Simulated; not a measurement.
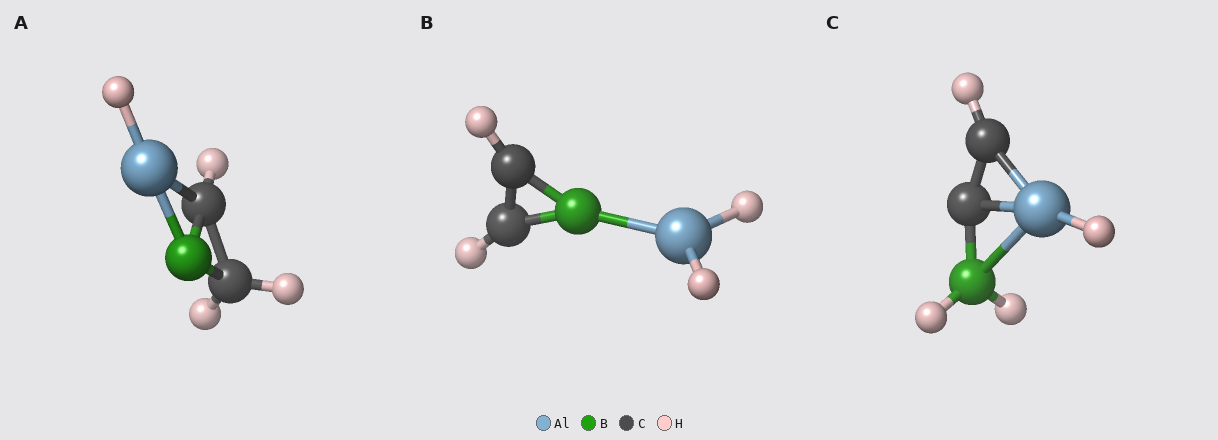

3 stationary structures of one formula. Geometries: PBE0-D4/def2-TZVP. Electronic energies: RHF-CCSD(T) (frozen core)/def2-TZVPP, without zero-point energy. No frequency run is at hand to confirm each as a minimum. Each is one conformer, not always the lowest.

Which is lowest in energy, and by how much?

C is lowest (Cs); B lies 0.133 eV above it (C2v), A lies 0.947 eV above it (Cs).

Time and hardware: 3 timed runs behind this (CCSD(T)/def2-TZVPP; inputs of 8 atoms) took 38 to 39 s of wall time each, on 2 threads of Arm Neoverse V2. The hosts were shared with other jobs. The program was a development build.
